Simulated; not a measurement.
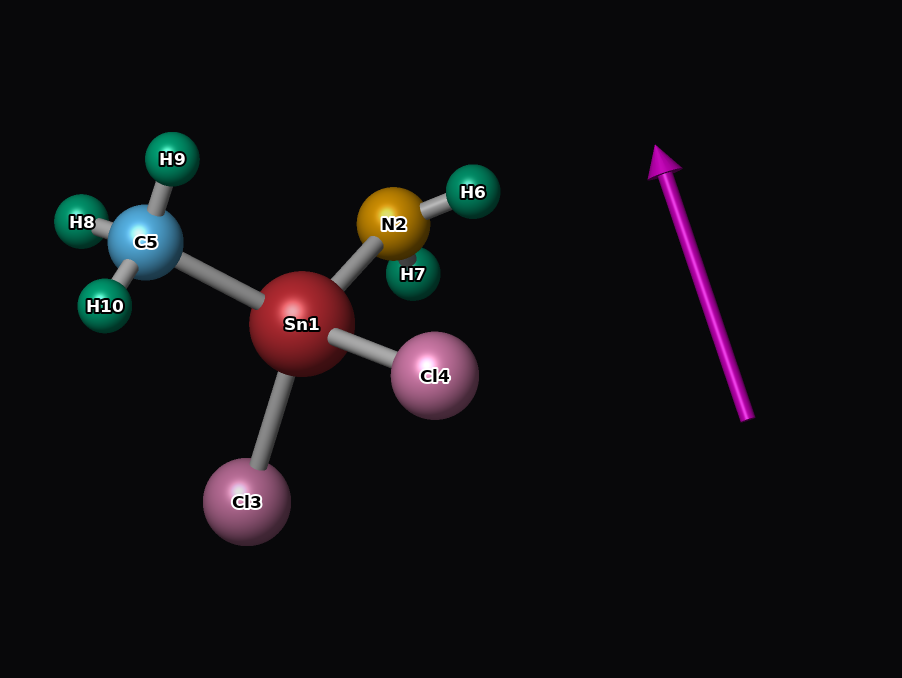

The arrow beside the molecule shows the direction of the dipole moment, from the negative to the positive end (its length means nothing). The geometry was computed by an optimisation with PBE0-D4/def2-TZVP. Level of theory: RKS PBE0-D4/def2-TZVP, core potentials on Sn.

Q: How large is the dipole moment?

A: 2.39 D; it points from the side of Cl3 to the side of H9 (the outermost atoms at the two ends).

Timing: the PBE0-D4/def2-TZVP relaxation behind this took 2.5 min of wall time on one NVIDIA H100 GPU, with 2 threads (processor not recorded). Shared GPU; development build.
